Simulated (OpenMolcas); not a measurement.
**C6H6O (phenol): a chain of runs**

Aim: the energy (HF/ANO-XS-MB), then a single-point energy (CASSCF(8,7)/ANO-XS-VDZ), then the energy (CASPT2(8,7)/ANO-XS-VDZ) of C6H6O (phenol). 

Program for the calculation: OpenMolcas 26.06.

**1. The system as given**

The species is C6H6O (13 atoms), meant as a singlet with charge 0. As SMILES, `Oc1ccccc1`. The shape is that of a GFN2-xTB optimisation. This is one conformer, not always the lowest.

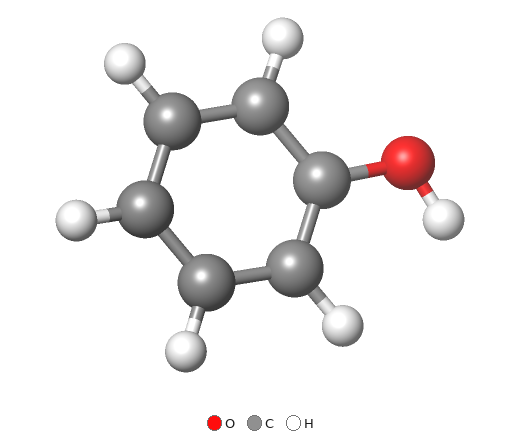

Viewed from a chosen angle; oxygen red, carbon grey, hydrogen white.

**2. A single-point energy at HF/ANO-XS-MB (DKH2) (run 1)**

File struct.xyz:

```xyz
13

O      0.033650    -2.135090     1.278440
C      0.029220    -0.968900     0.576290
C      1.234590    -0.511040     0.052910
C      1.267950     0.669130    -0.663270
C      0.109290     1.401940    -0.866180
C     -1.088970     0.946210    -0.346030
C     -1.132890    -0.234750     0.373350
H     -0.858900    -2.336530     1.584220
H      2.126460    -1.093030     0.221750
H      2.206090     1.020000    -1.066880
H      0.141380     2.323260    -1.427110
H     -1.997300     1.510070    -0.498790
H     -2.070560    -0.591270     0.781280
```

File step1.input:

```
&GATEWAY
 Coord=struct.xyz
 Basis=ANO-XS-MB
 Group=NoSym

&SEWARD
 Relativistic=R02E00

&SCF
 PrOrbitals=0
```

The run is started by

```sh
$ export MOLCAS_MEM=1860
$ pymolcas step1.input > step1.log
```

Log:

```text
--- Start Module: gateway ---
[...]
--- Stop Module: gateway /rc=_RC_ALL_IS_WELL_ ---
--- Start Module: seward ---
[...]
      Basis functions           41
--- Stop Module: seward /rc=_RC_ALL_IS_WELL_ ---
[...]
--- Start Module: scf ---
[...]
       Convergence after  11 Iterations
[...]
::    Total SCF energy                               -304.9717671230
[...]
      Total spin, S                                     0.0000000000
[...]
      Total electronic charge=   50.000000
      Total            charge=   -0.000000
[...]
      Dipole Moment (debye):
      Origin of the operator (angstrom)=    0.0544   -0.1880    0.1017
                   X= -1.7788E+00               Y=  4.4856E-01               Z=  1.0033E-01           Total=  1.8372E+00
      Quadrupole Moment (debye*angstrom):
[...]
--- Stop Module: scf /rc=_RC_ALL_IS_WELL_ ---
[...]
```

Run time: 2.4 s. Hardware: 1 thread of Arm Neoverse V1, shared host; peak memory 0.38 GiB.

**3. The energy at CASSCF(8,7)/ANO-XS-VDZ (DKH2, RICD fitting) (run 2)**

struct.xyz is that of step 2.

File step2.input:

```
&gateway
 coord = struct.xyz
 basis = ANO-XS-MB
 group = NoSym

&seward
 relativistic = R02E00

&rasscf
 fileorb = $CurrDir/step1.ScfOrb
 alter = 1
 1 19 22
 spin = 1
 nactel = 8 0 0
 inactive = 21
 ras2 = 7
 orblisting = Nothing
>>> COPY $Project.RunFile RUNFIL1
>>> COPY $Project.RasOrb INPORB

&gateway
 coord = struct.xyz
 basis = ANO-XS-VDZ
 group = NoSym
 ricd

&seward
 relativistic = R02E00
>>> COPY $Project.RunFile RUNFIL2

&expbas

&rasscf
 fileorb = $Project.ExpOrb
 spin = 1
 nactel = 8 0 0
 inactive = 21
 ras2 = 7
 orblisting = Nothing
```

The run is started by

```sh
$ export MOLCAS_MEM=1860
$ pymolcas step2.input > step2.log
```

Log:

```text
--- Start Module: gateway ---
[...]
--- Stop Module: gateway /rc=_RC_ALL_IS_WELL_ ---
[...]
      Basis functions           41
[...]
      Number of active orbitals                  7
[...]
      Spin quantum number                      0.0
[...]
      Active orbitals                            7
[...]
      Number of CSFs                           490
[...]
      Number of root(s) required                 1
[...]
      Convergence after 22 iterations
[...]
      printout of CI-coefficients larger than  0.05 for root  1
      energy=    -305.046075
      conf/sym  1111111     Coeff  Weight
             1  2222000  -0.93725 0.87843
             3  2220200   0.11961 0.01431
             5  2220ud0  -0.07754 0.00601
             6  2220020   0.06925 0.00480
            12  22ud200  -0.07680 0.00590
            15  22uudd0   0.13821 0.01910
[...]
      Natural orbitals and occupation numbers for root  1
      sym 1:   1.998804   1.960835   1.895748   1.892785   0.108371   0.105086   0.038371
      ************************************************************************************************************************
      *                                                    Final results                                                     *
[...]
::    RASSCF root number  1 Total energy:   -305.04607478
[...]
      Basis functions           75
[...]
--- Start Module: expbas ---
[...]
--- Stop Module: expbas /rc=_RC_ALL_IS_WELL_ ---
--- Start Module: rasscf ---
[...]
      Convergence after 21 iterations
[...]
      Natural orbitals and occupation numbers for root  1
      sym 1:   1.999139   1.960664   1.903758   1.900732   0.100611   0.097554   0.037542
      ************************************************************************************************************************
      *                                                    Final results                                                     *
[...]
::    RASSCF root number  1 Total energy:   -305.65770950
[...]
      Total electronic charge=   50.000000
      Total            charge=   -0.000000
[...]
      Dipole Moment (debye):
      Origin of the operator (angstrom)=    0.0544   -0.1880    0.1017
                   X= -1.6552E+00               Y=  7.5913E-01               Z= -1.1264E-01           Total=  1.8244E+00
      Quadrupole Moment (debye*angstrom):
[...]
--- Stop Module: rasscf /rc=_RC_ALL_IS_WELL_ ---
[...]
```

Run time: 8.4 s. Hardware: 1 thread of Arm Neoverse V1, shared host; peak memory 0.38 GiB.

**4. The energy at CASPT2(8,7)/ANO-XS-VDZ (DKH2, RICD fitting, ipea shift 0.25 Eh, pt2 variant SS) (run 3)**

struct.xyz is that of step 3.

File step3.input:

```
* C6H6O CASPT2
>>> EXPORT MOLCAS_PRINT=2

&GATEWAY
  Coord
  struct.xyz
  Basis
  ANO-XS-VDZ
  Group
  NoSym
  RICD

&SEWARD
  Relativistic
  R02E00

&RASSCF
  FileOrb
  $CurrDir/step2.RasOrb
  Spin
  1
  Nactel
  8 0 0
  Inactive
  21
  Ras2
  7
  OrbListing
  Nothing

&CASPT2
  Imaginary
  0.2
```

The run is started by

```sh
$ export MOLCAS_MEM=1860
$ pymolcas step3.input > step3.log
```

Log:

```text
--- Start Module: gateway ---
[...]
--- Stop Module: gateway /rc=_RC_ALL_IS_WELL_ ---
[...]
      Basis functions           75
[...]
--- Start Module: rasscf ---
[...]
      Number of active orbitals                  7
[...]
      Spin quantum number                      0.0
[...]
      Active orbitals                            7
[...]
      Number of CSFs                           490
[...]
      Number of root(s) required                 1
[...]
      Convergence after  6 iterations
[...]
      printout of CI-coefficients larger than  0.05 for root  1
      energy=    -305.657709
      conf/sym  1111111     Coeff  Weight
             1  2222000  -0.94130 0.88604
             3  2220200   0.11923 0.01422
             5  2220ud0  -0.07069 0.00500
             6  2220020   0.06203 0.00385
            12  22ud200  -0.07062 0.00499
            14  22udud0  -0.05274 0.00278
[...]
      Natural orbitals and occupation numbers for root  1
      sym 1:   1.999140   1.960663   1.903757   1.900731   0.100612   0.097555   0.037542
      ************************************************************************************************************************
      *                                                    Final results                                                     *
[...]
::    RASSCF root number  1 Total energy:   -305.65770950
[...]
      Total electronic charge=   50.000000
      Total            charge=   -0.000000
[...]
      Dipole Moment (debye):
      Origin of the operator (angstrom)=    0.0544   -0.1880    0.1017
                   X= -1.6552E+00               Y=  7.5912E-01               Z= -1.1258E-01           Total=  1.8244E+00
      Quadrupole Moment (debye*angstrom):
[...]
--- Stop Module: rasscf /rc=_RC_ALL_IS_WELL_ ---
[...]
--- Start Module: caspt2 ---
[...]
      E2 (Variational):          -0.5420371280
      Total energy:            -306.1997466239
[...]
      Reference weight:           0.83484
[...]
::    CASPT2 Root  1     Total energy:   -306.19974662
[...]
--- Stop Module: caspt2 /rc=_RC_ALL_IS_WELL_ ---
[...]
```

It took 4.8 s on 1 thread of Arm Neoverse V1, shared host; peak memory 0.083 GiB.

**5. Summary of results**

| quantity | value |
| --- | --- |
| run 1, HF/ANO-XS-MB: total energy | -304.97177 Eh |
| run 1, HF/ANO-XS-MB: dipole moment | 1.84 D |
| run 1, HF/ANO-XS-MB: HOMO energy | -11.51 eV |
| run 1, HF/ANO-XS-MB: LUMO energy | 1.32 eV |
| run 1, HF/ANO-XS-MB: HOMO–LUMO gap | 12.83 eV |
| run 2, CASSCF(8,7)/ANO-XS-VDZ: total energy | -305.65771 Eh |
| run 2, CASSCF(8,7)/ANO-XS-VDZ: dipole moment (CASSCF density) | 1.82 D |
| run 3, CASPT2(8,7)/ANO-XS-VDZ: total energy | -306.19975 Eh |
| run 3, CASPT2(8,7)/ANO-XS-VDZ: dipole moment (CASSCF density) | 1.82 D |

What this shows: Mulliken charges (run 1, HF/ANO-XS-MB) run from -0.70 on O1 to +0.49 on H8; they depend strongly on the basis. Mulliken charges (run 2, CASSCF(8,7)/ANO-XS-VDZ) run from -0.64 on O1 to +0.37 on H8; they depend strongly on the basis.
